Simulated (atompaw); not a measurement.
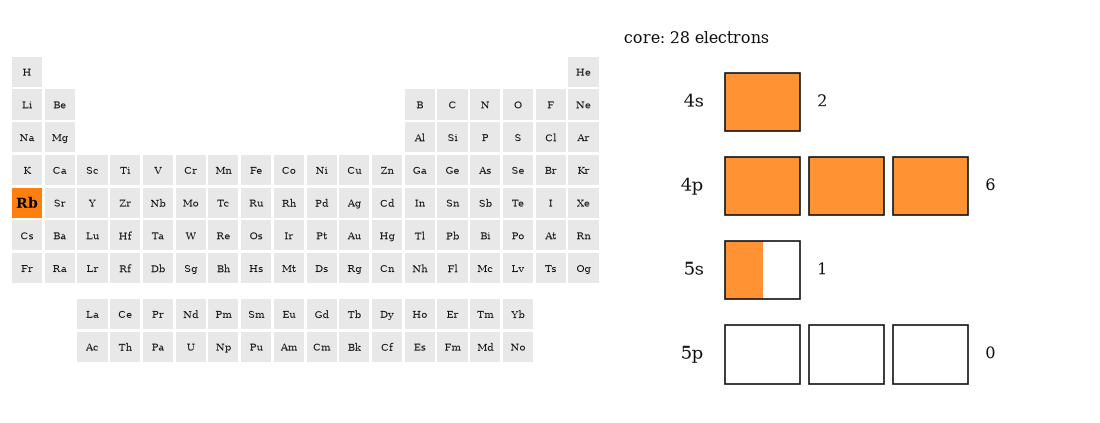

Figure 1. Left, the place of rubidium in the periodic table; right, the valence shells of the reference configuration: a box for each of the 2l + 1 orbitals, shaded by the share of the shell that is filled, with the electron count at the right.

**Run report: Rb, pseudopotential generation**

Rubidium (Rb, Z = 37), core [Ar] 3d10, reference valence 4s2 4p6 5s1 5p0, valence charge 9. Computed at this level: PAW (atompaw) potential, PBE, scalar-relativistic, made with atompaw 4.2.0.5.

Input:
```
Rb 37
GGA-PBE scalarrelativistic loggrid 1500 logderivrange -4 5 226
5 5 3 0 0 0
5 0 1
5 1 0
0 0 0
c
c
c
v
v
c
c
v
v
c
2
3.00 2.70 2.70 1.28
n
n
y
-0.2
y
1
n
custom rrkj gramschmidtortho sinc
bessel
1.90
3.00
1.95
3.00
3.00
3.00
```

The lines that ask for output files, and the closing END, are left off the end of the input.

Command:
```bash
atompaw < Rb.input > Rb.log
```

The program's output:
```
 Completed calculations for Rb (AE)

 Exchange-correlation type: GGA, Perdew-Burke-Ernzerhof

 Radial integration grid is logarithmic
 r0 =   2.3004967E-04 h =   8.5118378E-03   n =      1500 rmax =   8.0000000E+01

 Scalar relativistic calculation

 AEatom converged in  35 iterations
   nz     =  37.00
   delta  =       9.099731687110E-15

 All Electron Orbital energies:
  n  l      occupancy      energy
  1  0      2.0000000E+00 -1.1049653E+03
  2  0      2.0000000E+00 -1.4760271E+02
  3  0      2.0000000E+00 -2.1902673E+01
  4  0      2.0000000E+00 -2.3441379E+00
  5  0      1.0000000E+00 -1.6401295E-01
  2  1      6.0000000E+00 -1.3084553E+02
  3  1      6.0000000E+00 -1.6528056E+01
  4  1      6.0000000E+00 -1.1733486E+00
  5  1      0.0000000E+00 -5.5035104E-02
  3  2      1.0000000E+01 -7.6411717E+00

 Total energy
   Total                    :    -5962.39294121810417

 ---
 Completed calculations for Rb (SC)

 Exchange-correlation type: GGA, Perdew-Burke-Ernzerhof

 Radial integration grid is logarithmic
 r0 =   2.3004967E-04 h =   8.5118378E-03   n =      1500 rmax =   8.0000000E+01

 Scalar relativistic calculation

 SCatom converged in   4 iterations
   nz     =  37.00
   delta  =       2.744548769839E-17

 Valence Electron Orbital energies:
  n  l      occupancy      energy
   4  0      2.0000000E+00 -2.3441379E+00
   5  0      1.0000000E+00 -1.6401295E-01
   4  1      6.0000000E+00 -1.1733486E+00
   5  1      0.0000000E+00 -5.5035104E-02

 Total energy
   Total                    :    -5962.39294121996045
   Valence                  :     -239.84879698731459

 PAW parameters:
       lmax =            2
         rc =    3.0189097798749014
        irc =         1115
   rc_shape =    2.7026505013657349
    rc_vloc =    2.7026505013657349
    rc_core =    1.2886687220584410
   Vloc: truncated form - Vps(r)=A.sin(qr)/r for r<rc
   Projector type: RRKJ pseudization + Gram-Schmidt ortho.
   Sinc^2 compensation charge shape zeroed at   2.7027E+00

 Number of basis functions     6
 No.   n  nodes  l      Energy         Cp coeff         Occ
  1    4    3    0   -0.2344138E+01  0.1000000E+01  0.2000000E+01
  2    5    4    0   -0.1640130E+00  0.6121341E+00  0.1000000E+01
  3    4    2    1   -0.1173349E+01  0.1000000E+01  0.6000000E+01
  4    5    3    1   -0.5503510E-01  0.2245428E+00  0.0000000E+00
  5  999    1    2   -0.2000000E+00  0.1000000E+01  0.0000000E+00
  6  999    2    2    0.1000000E+01  0.4359150E-01  0.0000000E+00

 Eigenvalues of overlap operator (in the basis of projectors):
    1        4.69583429E-04
    2        1.43344311E-02
    3        5.01069571E-02
    4        4.03810274E+00
    5        9.79010401E+00
    6        1.49001966E+01

 Orbital leakage outside PAW augmentation regions
   orb  is_core?  %out_of_sphere
   1 0    T           0.00
   2 0    T           0.00
   3 0    T           0.00
   4 0    F           1.02
   5 0    F          90.17
   2 1    T           0.00
   3 1    T           0.00
   4 1    F           4.75
   5 1    F          97.73
   3 2    T           0.00

 Summary of PAW energies
   Total valence energy     :   -239.85106343038808
   Smooth energy            :     12.00762930624458
   One center               :   -251.85869273663266
   Smooth kinetic           :     19.43873209950926
   Vloc energy              :      5.93783597257952
   Smooth exch-corr         :    -14.29100643518487
   One-center xc            :   -187.03317919653705
```

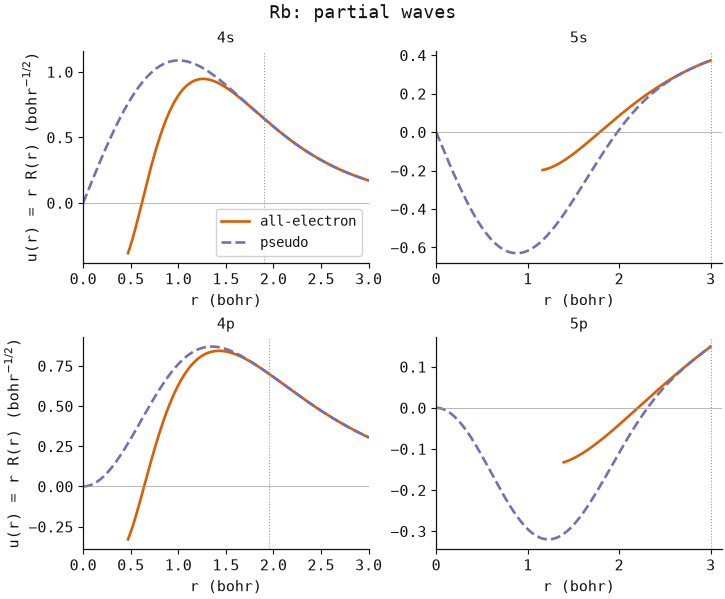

Figure 2. Pseudo-waves (dashed) against the all-electron radial functions (solid). Dotted lines mark the matching radii. The innermost oscillations of some all-electron curves aren't drawn. Pseudo-waves: 4s has no node; 5s has a node at about 2.0 bohr; 4p has no node; 5p has a node at about 2.3 bohr. A node in 5s and 5p is allowed, since a lower shell of the same l is also in the valence.

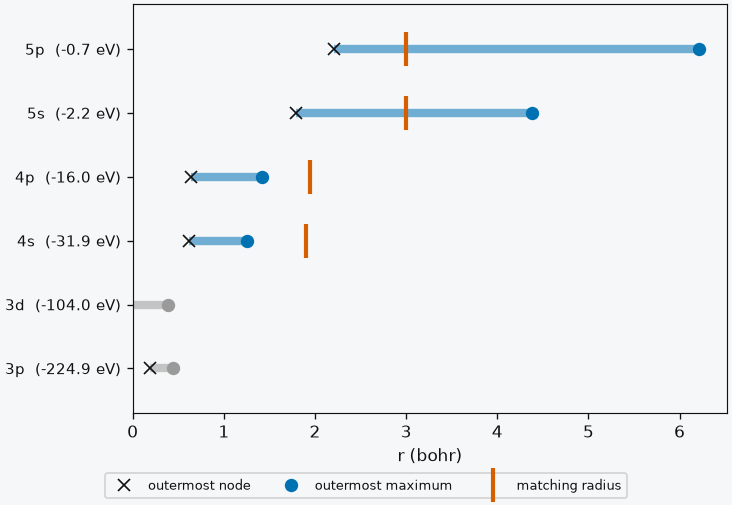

Figure 3. Outer shells of the all-electron reference atom: each bar runs from the outermost node (or the nucleus) to the outermost maximum of u(r); the tick is the radius chosen for the pseudo-wave. Shells without a tick have no pseudo-wave of their own. Levels, nodes and maxima are from ld1.x, scalar-relativistic.

- Radii against the shells: 4s: 1.90 bohr, outside the maximum; 4p: 1.95 bohr, outside the maximum; 5s: 3.00 bohr, between node and maximum; 5p: 3.00 bohr, between node and maximum.

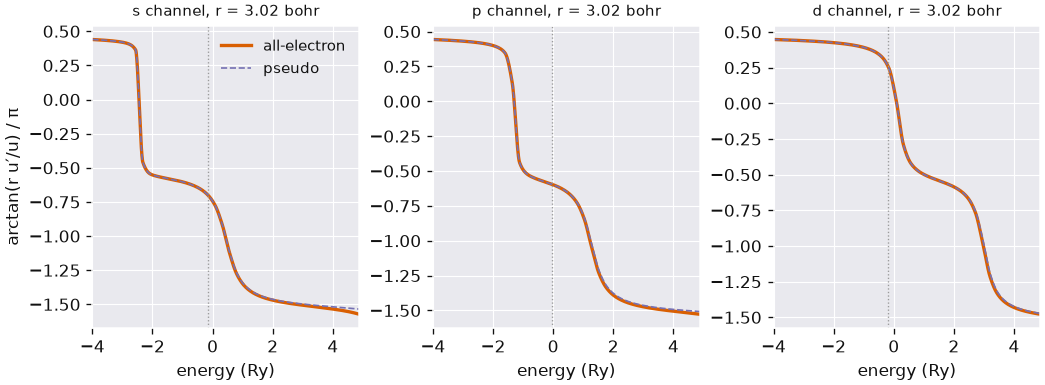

Figure 4. Unwrapped phase arctan(r u′/u) in units of π against energy, all-electron (solid) and pseudo (dashed); the pseudo phase is matched to the all-electron one at the reference energy. Here u = r R(r). A near-vertical step is a level narrower than the spacing of the points behind the curves. The dotted line marks the reference energy of the channel.

- Range over which the phases agree within 0.05 rad: s: up to about 4.0 Ry; p: up to about 1.2 Ry; d: up to about 2.8 Ry.
- First channel to depart above its reference energy: the p channel: its phase error passes 0.05 rad 1.2 Ry above its reference energy, against 3.0 Ry for d.

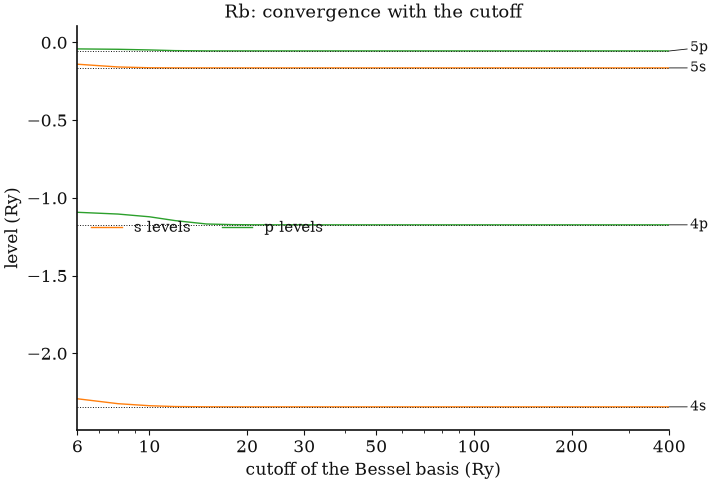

Figure 5. The pseudo-atom Hamiltonian at the reference potential is diagonalised in spherical Bessel functions (20 bohr box) up to the cutoff. Curves: the lowest levels of each channel that holds a bound state. Dotted lines: the all-electron valence levels.

- Ghost states: no ghost state below the valence levels in the s, p, d, f channels. The curves of the valence states settle on the dotted lines.
- All-electron valence levels: 4s: -2.34 Ry; 5s: -0.16 Ry; 4p: -1.17 Ry; 5p: -0.06 Ry.

Key numbers:

- outcome: generated
- cutoffs needed: 18 Ry and 30 Ry (the cutoffs, on a coarse ladder, from which the occupation-weighted sum of valence levels, in a spherical-Bessel basis at the reference potential, stays within 10 and 1 mRy of its value at 400 Ry); ghost states and empty shells don't enter this sum
- ghost test: no ghost state below the valence levels in the s, p, d, f channels (spherical-Bessel basis up to 400 Ry, 20 bohr box)
- lowest eigenvalue of the overlap operator S in a Bessel basis (separate test): 0.0078 (p channel)
- overlap eigenvalues printed by atompaw (projector basis): 0.00047, 0.0143, 0.0501, 4.04, 9.79, 14.9
- share of each valence orbital outside the PAW sphere: 4s 1 %, 5s 90 %, 4p 5 %, 5p 98 %
- range over which the phases arctan(r u′/u) at the test radius agree within 0.05 rad (a looser test near the poles than one of phase shifts): s: up to about 4.0 Ry; p: up to about 1.2 Ry; d: up to about 2.8 Ry
- valence energy, all-electron and PAW: −239.8488 and −239.8511 Ry
- hardware: 1 CPU thread, shared host
- wall time: 6.3 s

Remarks:

The overlap operator is close to singular, which makes the set fragile in plane-wave runs.
